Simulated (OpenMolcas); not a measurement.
CH3FGeO (SMILES C[O][Ge][F]): the dipole moment, rung by rung

CH3FGeO: 7 atoms, total charge 0, spin state singlet. As SMILES, `C[O][Ge][F]`. The coordinates come from a PBE0-D4/def2-TZVP relaxation. This is one conformer, not always the lowest.

```xyz
7

C    -0.5048    0.4915    0.3949
O     0.4124    0.6242   -0.6719
Ge    1.4417   -0.6107   -1.3984
F     0.9674   -1.9906   -0.4002
H    -0.5485   -0.5322    0.7738
H    -0.2080    1.1611    1.2066
H    -1.4987    0.7885    0.0497
```

Each level gives the dipole moment (D). The values are calculated.

| level | kind | program | value (D) | CPU time |
| --- | --- | --- | --- | --- |
| BLYP/6-31G* (spherical functions) | GGA | OpenMolcas | 0.74 | 19 s |
| M06-L/6-31G* (spherical functions) | meta-GGA | OpenMolcas | 0.66 | 22 s |
| TPSS/6-31G* (spherical functions) | meta-GGA | OpenMolcas | 0.78 | 27 s |
| r2SCAN/6-31G* (spherical functions) | meta-GGA | OpenMolcas | 0.76 | 26 s |
| B3LYP/6-31G* (spherical functions) | global hybrid | OpenMolcas | 0.69 | 19 s |
| BHLYP/6-31G* (spherical functions) | global hybrid | OpenMolcas | 0.68 | 17 s |
| PBE0/6-31G* (spherical functions) | global hybrid | OpenMolcas | 0.68 | 18 s |
| B3LYP/6-31G* (Cartesian functions) | global hybrid | OpenMolcas | 0.68 | 21 s |

All-electron rows without a relativistic Hamiltonian named are non-relativistic. The values span 0.66 to 0.78 D. Magnitudes only. CPU times are rough (shared hosts).

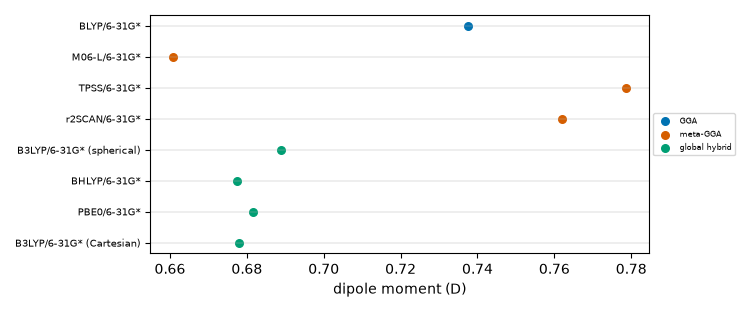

The values of the table, level by level.

Hardware used for the timed runs behind this: one thread of Intel Xeon 6975P-C (Granite Rapids). The machines were shared with other jobs.
